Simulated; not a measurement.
C2H3AlFO: geometry relaxation

- system: C2H3AlFO, multiplicity 2
- method: PBE0/def2-SVP, UKS

Figures and captions count atoms from 1; the log counts them from 0 in places.

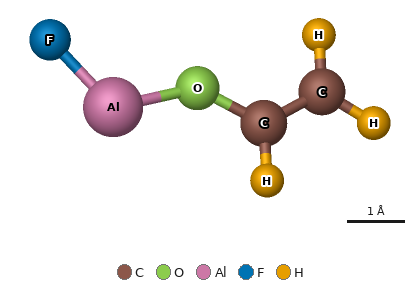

The structure as given in the input (ball-and-stick view, seen at a tilt). Sticks mark near contacts.

## Key numbers

| quantity | value |
| --- | --- |
| outcome | converged |
| total energy | −494.909194 hartree |
| basis functions | 89 |
| largest force | 0.009 eV/Å |
| ⟨S²⟩ | 0.752 |
| SCF solution under orbital rotations | stable |
| dipole moment | 2.26 D |
| hardware | 1 thread of AMD EPYC (Zen 5), 64 GiB of memory available, shared host |
| wall time | 22 s |
| peak memory | 0.26 GiB |

## Input file
```yaml
crystal:
  periodic: [false, false, false]
  atoms:
    - {symbol: C, position_ang: [-1.562000, -0.360100, 1.103900]}
    - {symbol: C, position_ang: [-0.728000, -0.312900, 0.075500]}
    - {symbol: O, position_ang: [0.490300, 0.256500, 0.139600]}
    - {symbol: Al, position_ang: [1.800800, 0.519300, -0.884800]}
    - {symbol: F, position_ang: [3.087600, 1.301600, -0.235000]}
    - {symbol: H, position_ang: [-1.297700, 0.065300, 2.064100]}
    - {symbol: H, position_ang: [-2.527700, -0.832200, 0.988500]}
    - {symbol: H, position_ang: [-0.999000, -0.743100, -0.888800]}
basis:
  gaussian:
    orbitals: def2-SVP
magnetization:
  spin_polarized: true
  initial_magnetization: 1
hamiltonian:
  xc: {name: PBE0}
relax: {}
```

Run as:
```bash
dft run run.yaml --threads 1 --pin off --max-ram 3480MiB --events-out events.jsonl --progress --plain --runs-dir runs
```

## What the program printed
```
The last accepted step is kept in runs//last_step.txt (removed where the run ends without a failure and the disk answers)
Functional definition: PBE0
  name "PBE0"
  parameter a = 0.25
  parameter kappa = 0.804
  parameter beta = 0.06672455060314922
  exchange = (1 - a)*pbe_x(kappa = kappa, mu = beta*pi^2/3) + a*exact_x
  correlation = pbe_c(beta = beta)
940 factors; integrals over basis functions are off by at most 3.3e-4 eV
mean field evaluation 1: about -13459.5251 eV, gradient 4.3e1 eV
mean field evaluation 2: about -13439.3167 eV, gradient 7.4e1 eV
mean field evaluation 4: about -13466.9788 eV, gradient 5.5e0 eV
mean field evaluation 8: about -13467.1352 eV, gradient 3.1e-1 eV
mean field evaluation 16: about -13467.1356 eV, gradient 3.9e-5 eV
mean field -13467.13564932 eV, -494.9081067601 hartree, gradient 4.0e-5 eV, S^2 0.751716; 0 other end points of the search recorded, 0 dependent functions left out
the calculation of the forces begins
reference -13467.13568191 eV, -494.9081079579 hartree; 23, 22 occupied and 66, 67 virtual orbitals, 940 factors
relax step   1: F+E_penalty+E_count = -13467.13564932 eV  Δ(F+E_penalty+E_count) = +0.000e0 eV  max|allowed force component| = 6.805e-1 eV/Å  Δτ_max = 0.0000 Å  (31 SCF iters, accepted)
these checks for a lower state are left out or cut short: starts, cluster_reference, orbital_swaps, neighbouring_geometries, increment
940 factors; integrals over basis functions are off by at most 3.5e-4 eV
mean field -13467.15703216 eV, -494.9088925649 hartree, gradient 2.1e-5 eV, S^2 0.751785; 0 other end points of the search recorded, 0 dependent functions left out
the calculation of the forces begins
reference -13467.15706474 eV, -494.9088937623 hartree; 23, 22 occupied and 66, 67 virtual orbitals, 940 factors
relax step   2: F+E_penalty+E_count = -13467.15703216 eV  Δ(F+E_penalty+E_count) = -2.138e-2 eV  max|allowed force component| = 4.044e-1 eV/Å  Δτ_max = 0.0222 Å  (36 SCF iters, accepted)
these checks for a lower state are left out or cut short: starts, cluster_reference, orbital_swaps, neighbouring_geometries, increment
940 factors; integrals over basis functions are off by at most 3.5e-4 eV
mean field evaluation 32: about -13467.1642 eV, gradient 2.2e-5 eV
mean field -13467.16420999 eV, -494.9091563453 hartree, gradient 2.2e-5 eV, S^2 0.751872; 0 other end points of the search recorded, 0 dependent functions left out
the calculation of the forces begins
reference -13467.16424247 eV, -494.9091575391 hartree; 23, 22 occupied and 66, 67 virtual orbitals, 940 factors
relax step   3: F+E_penalty+E_count = -13467.16420999 eV  Δ(F+E_penalty+E_count) = -7.178e-3 eV  max|allowed force component| = 5.226e-2 eV/Å  Δτ_max = 0.0234 Å  (35 SCF iters, accepted)
these checks for a lower state are left out or cut short: starts, cluster_reference, orbital_swaps, neighbouring_geometries, increment
940 factors; integrals over basis functions are off by at most 3.5e-4 eV
mean field -13467.16443124 eV, -494.9091644763 hartree, gradient 2.2e-5 eV, S^2 0.751874; 0 other end points of the search recorded, 0 dependent functions left out
the calculation of the forces begins
reference -13467.16446370 eV, -494.9091656692 hartree; 23, 22 occupied and 66, 67 virtual orbitals, 940 factors
relax step   4: F+E_penalty+E_count = -13467.16443124 eV  Δ(F+E_penalty+E_count) = -2.213e-4 eV  max|allowed force component| = 3.971e-2 eV/Å  Δτ_max = 0.0050 Å  (28 SCF iters, accepted)
these checks for a lower state are left out or cut short: starts, cluster_reference, orbital_swaps, neighbouring_geometries, increment
940 factors; integrals over basis functions are off by at most 3.5e-4 eV
mean field -13467.16506743 eV, -494.9091878559 hartree, gradient 2.2e-5 eV, S^2 0.751889; 0 other end points of the search recorded, 0 dependent functions left out
the calculation of the forces begins
reference -13467.16509974 eV, -494.9091890432 hartree; 23, 22 occupied and 66, 67 virtual orbitals, 940 factors
relax step   5: F+E_penalty+E_count = -13467.16506743 eV  Δ(F+E_penalty+E_count) = -6.362e-4 eV  max|allowed force component| = 6.416e-2 eV/Å  Δτ_max = 0.0293 Å  (34 SCF iters, accepted)
these checks for a lower state are left out or cut short: starts, cluster_reference, orbital_swaps, neighbouring_geometries, increment
940 factors; integrals over basis functions are off by at most 3.5e-4 eV
mean field -13467.16509648 eV, -494.9091889233 hartree, gradient 1.3e-5 eV, S^2 0.751891; 0 other end points of the search recorded, 0 dependent functions left out
the calculation of the forces begins
reference -13467.16512876 eV, -494.9091901097 hartree; 23, 22 occupied and 66, 67 virtual orbitals, 940 factors
relax step   6: F+E_penalty+E_count = -13467.16509648 eV  Δ(F+E_penalty+E_count) = -2.905e-5 eV  max|allowed force component| = 6.196e-2 eV/Å  Δτ_max = 0.0110 Å  (28 SCF iters, accepted)
these checks for a lower state are left out or cut short: starts, cluster_reference, orbital_swaps, neighbouring_geometries, increment
940 factors; integrals over basis functions are off by at most 3.5e-4 eV
mean field -13467.16512474 eV, -494.9091899617 hartree, gradient 2.4e-5 eV, S^2 0.751891; 0 other end points of the search recorded, 0 dependent functions left out
the calculation of the forces begins
reference -13467.16515698 eV, -494.9091911467 hartree; 23, 22 occupied and 66, 67 virtual orbitals, 940 factors
relax step   7: F+E_penalty+E_count = -13467.16512474 eV  Δ(F+E_penalty+E_count) = -2.825e-5 eV  max|allowed force component| = 3.286e-2 eV/Å  Δτ_max = 0.0074 Å  (27 SCF iters, accepted)
these checks for a lower state are left out or cut short: starts, cluster_reference, orbital_swaps, neighbouring_geometries, increment
940 factors; integrals over basis functions are off by at most 3.5e-4 eV
mean field -13467.16520462 eV, -494.9091928975 hartree, gradient 2.6e-5 eV, S^2 0.751889; 0 other end points of the search recorded, 0 dependent functions left out
the calculation of the forces begins
reference -13467.16523688 eV, -494.9091940830 hartree; 23, 22 occupied and 66, 67 virtual orbitals, 940 factors
relax step   8: F+E_penalty+E_count = -13467.16520462 eV  Δ(F+E_penalty+E_count) = -7.989e-5 eV  max|allowed force component| = 6.130e-3 eV/Å  Δτ_max = 0.0052 Å  (27 SCF iters, accepted)
940 factors; integrals over basis functions are off by at most 3.5e-4 eV
mean field evaluation 64: about -13467.1290 eV, gradient 1.0e-1 eV
```

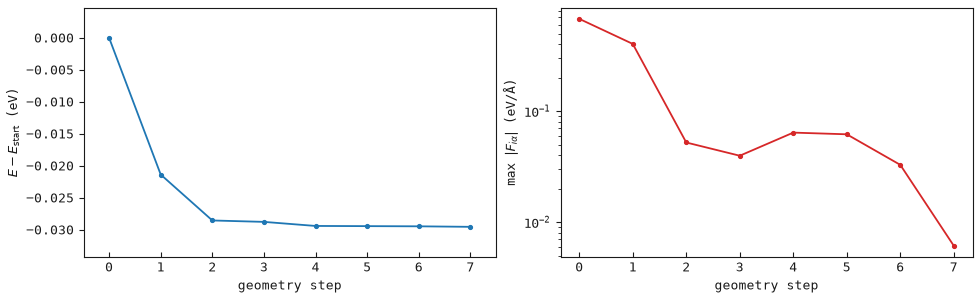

Progress of the relaxation, step by step (the first geometry is step 0 here and step 1 in the log).

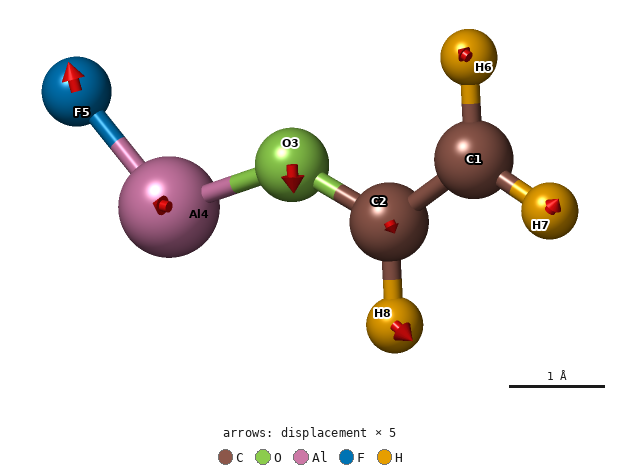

The starting structure with the displacements as red arrows, magnified 5 times (ball-and-stick view, seen at a tilt). The two geometries are laid on each other by the best rigid fit. The energy falls by 0.030 eV in 7 geometry steps. The largest force component goes from 0.68 to 0.0061 eV/Å. The atom that moves furthest after the best rigid fit is F5 (0.066 Å). Largest moves by element: F 0.066 Å, O 0.062 Å, H 0.057 Å, Al 0.044 Å, C 0.027 Å. Among the contacts that change: O3–Al4 1.684 → 1.708 Å, Al4–F5 1.640 → 1.663 Å, C2–H8 1.090 → 1.100 Å, C1–H6 1.083 → 1.092 Å. Among the angles that change: C2–O3–Al4 137.8° → 142.1°. (Atoms are counted from 1 in the order of the input.)

```
mean field -13467.16520462 eV, -494.9091928975 hartree, gradient 2.6e-5 eV, S^2 0.751889; 1 other end points of the search recorded, 0 dependent functions left out
the calculation of the forces begins
reference -13467.16523688 eV, -494.9091940830 hartree; 23, 22 occupied and 66, 67 virtual orbitals, 940 factors
Total energy: -13467.16523688 eV, -494.9091940830 hartree
Atom 0 at    -1.563188    -0.358876     1.111243 Å, force    -0.000947     0.001507    -0.001265 eV/Å
Atom 1 at    -0.744640    -0.326682     0.058521 Å, force    -0.002630     0.005640    -0.006130 eV/Å
Atom 2 at     0.476002     0.230856     0.085324 Å, force     0.000725    -0.000780     0.001700 eV/Å
Atom 3 at     1.841979     0.532300    -0.893940 Å, force    -0.001668    -0.000371     0.001369 eV/Å
Atom 4 at     3.116010     1.333184    -0.185129 Å, force     0.000711     0.000201    -0.000113 eV/Å
Atom 5 at    -1.269699     0.079064     2.067893 Å, force     0.001711    -0.002392     0.001092 eV/Å
Atom 6 at    -2.543813    -0.827779     1.021212 Å, force     0.001351     0.000114     0.000110 eV/Å
Atom 7 at    -1.048351    -0.767667    -0.902124 Å, force     0.000747    -0.003919     0.003237 eV/Å
Dipole moment:    -0.163084    -0.198985    -0.393809 e Å
```

## Trajectory as extended XYZ (Å, eV, eV/Å), 8 frames, from step=1 to step=8
```
8
Properties=species:S:1:pos:R:3:forces:R:3 step=1 energy=-13467.13565
C    -1.5620   -0.3601    1.1039   -0.1561  -0.0315   0.1264
C    -0.7280   -0.3129    0.0755    0.4262   0.1902  -0.0090
O     0.4903    0.2565    0.1396   -0.6264  -0.1807   0.3209
Al    1.8008    0.5193   -0.8848    0.0697  -0.1842  -0.6805
F     3.0876    1.3016   -0.2350    0.6108   0.3578   0.2644
H    -1.2977    0.0653    2.0641    0.0982   0.1388   0.2932
H    -2.5277   -0.8322    0.9885   -0.3241  -0.1552  -0.0293
H    -0.9990   -0.7431   -0.8888   -0.0983  -0.1353  -0.2861
8
Properties=species:S:1:pos:R:3:forces:R:3 step=2 energy=-13467.15703
C    -1.5682   -0.3619    1.1080   -0.0437  -0.0158   0.0052
C    -0.7307   -0.3148    0.0737    0.1684   0.0948   0.0584
O     0.4886    0.2535    0.1339   -0.4044  -0.1329   0.1554
Al    1.8141    0.5235   -0.8895    0.0277  -0.1020  -0.3611
F     3.1077    1.3112   -0.2345    0.3357   0.1983   0.1498
H    -1.2993    0.0677    2.0730    0.0312   0.0346   0.0684
H    -2.5411   -0.8363    0.9940   -0.0745  -0.0359  -0.0066
H    -1.0067   -0.7483   -0.8956   -0.0404  -0.0410  -0.0695
8
Properties=species:S:1:pos:R:3:forces:R:3 step=3 energy=-13467.16421
C    -1.5724   -0.3622    1.1097   -0.0077  -0.0090   0.0072
C    -0.7363   -0.3176    0.0717    0.0523   0.0282   0.0170
O     0.4826    0.2482    0.1260   -0.0454  -0.0348  -0.0425
Al    1.8276    0.5270   -0.8941   -0.0020   0.0024   0.0103
F     3.1272    1.3228   -0.2287    0.0074   0.0056   0.0067
H    -1.2966    0.0682    2.0752   -0.0019   0.0022  -0.0057
H    -2.5483   -0.8371    1.0001    0.0037   0.0032   0.0004
H    -1.0194   -0.7549   -0.8970   -0.0064   0.0022   0.0065
8
Properties=species:S:1:pos:R:3:forces:R:3 step=4 energy=-13467.16443
C    -1.5712   -0.3618    1.1097   -0.0068  -0.0066   0.0072
C    -0.7370   -0.3182    0.0702    0.0253   0.0147   0.0203
O     0.4818    0.2463    0.1217   -0.0249  -0.0223  -0.0397
Al    1.8292    0.5276   -0.8938   -0.0129  -0.0052   0.0015
F     3.1257    1.3236   -0.2240    0.0188   0.0125   0.0126
H    -1.2937    0.0697    2.0741   -0.0011   0.0012  -0.0025
H    -2.5473   -0.8367    1.0023    0.0026   0.0041  -0.0003
H    -1.0232   -0.7561   -0.8973   -0.0010   0.0015   0.0010
8
Properties=species:S:1:pos:R:3:forces:R:3 step=5 energy=-13467.16507
C    -1.5652   -0.3604    1.1109    0.0157   0.0096  -0.0061
C    -0.7409   -0.3250    0.0624   -0.0642  -0.0059   0.0122
O     0.4778    0.2351    0.0959    0.0403   0.0004  -0.0152
Al    1.8389    0.5310   -0.8943   -0.0183  -0.0071   0.0052
F     3.1184    1.3319   -0.1968    0.0103   0.0066   0.0060
H    -1.2764    0.0743    2.0704   -0.0015   0.0025   0.0006
H    -2.5464   -0.8267    1.0139    0.0047  -0.0096   0.0013
H    -1.0419   -0.7658   -0.8993    0.0129   0.0036  -0.0041
8
Properties=species:S:1:pos:R:3:forces:R:3 step=6 energy=-13467.16510
C    -1.5635   -0.3593    1.1103   -0.0021  -0.0006  -0.0072
C    -0.7451   -0.3274    0.0573   -0.0027   0.0263   0.0620
O     0.4749    0.2318    0.0895    0.0131  -0.0079  -0.0259
Al    1.8403    0.5325   -0.8913   -0.0019  -0.0035  -0.0076
F     3.1170    1.3334   -0.1877    0.0003   0.0019   0.0057
H    -1.2669    0.0783    2.0666   -0.0092  -0.0059  -0.0095
H    -2.5451   -0.8262    1.0211    0.0010  -0.0040   0.0037
H    -1.0472   -0.7687   -0.9029    0.0014  -0.0063  -0.0211
8
Properties=species:S:1:pos:R:3:forces:R:3 step=7 energy=-13467.16512
C    -1.5637   -0.3572    1.1109    0.0155   0.0001  -0.0009
C    -0.7463   -0.3239    0.0571   -0.0023  -0.0329  -0.0046
O     0.4753    0.2310    0.0822    0.0017   0.0196   0.0044
Al    1.8435    0.5318   -0.8943   -0.0051   0.0008   0.0067
F     3.1160    1.3323   -0.1821   -0.0013  -0.0017  -0.0024
H    -1.2690    0.0802    2.0674    0.0005  -0.0004   0.0018
H    -2.5419   -0.8317    1.0240   -0.0035   0.0114  -0.0066
H    -1.0495   -0.7681   -0.9022   -0.0056   0.0030   0.0015
8
Properties=species:S:1:pos:R:3:forces:R:3 step=8 energy=-13467.16520
C    -1.5632   -0.3589    1.1112   -0.0009   0.0015  -0.0013
C    -0.7446   -0.3267    0.0585   -0.0026   0.0056  -0.0061
O     0.4760    0.2309    0.0853    0.0007  -0.0008   0.0017
Al    1.8420    0.5323   -0.8939   -0.0017  -0.0004   0.0014
F     3.1160    1.3332   -0.1851    0.0007   0.0002  -0.0001
H    -1.2697    0.0791    2.0679    0.0017  -0.0024   0.0011
H    -2.5438   -0.8278    1.0212    0.0014   0.0001   0.0001
H    -1.0484   -0.7677   -0.9021    0.0007  -0.0039   0.0032
```

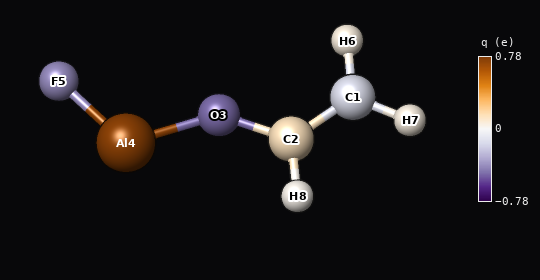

Mulliken charges, as the colour of each atom (ball-and-stick view, seen at a tilt; atoms are numbered from 1 in the order of the input). By element: C −0.13 to +0.14, O −0.48, Al +0.74, F −0.40 and H +0.03 to +0.06 e.
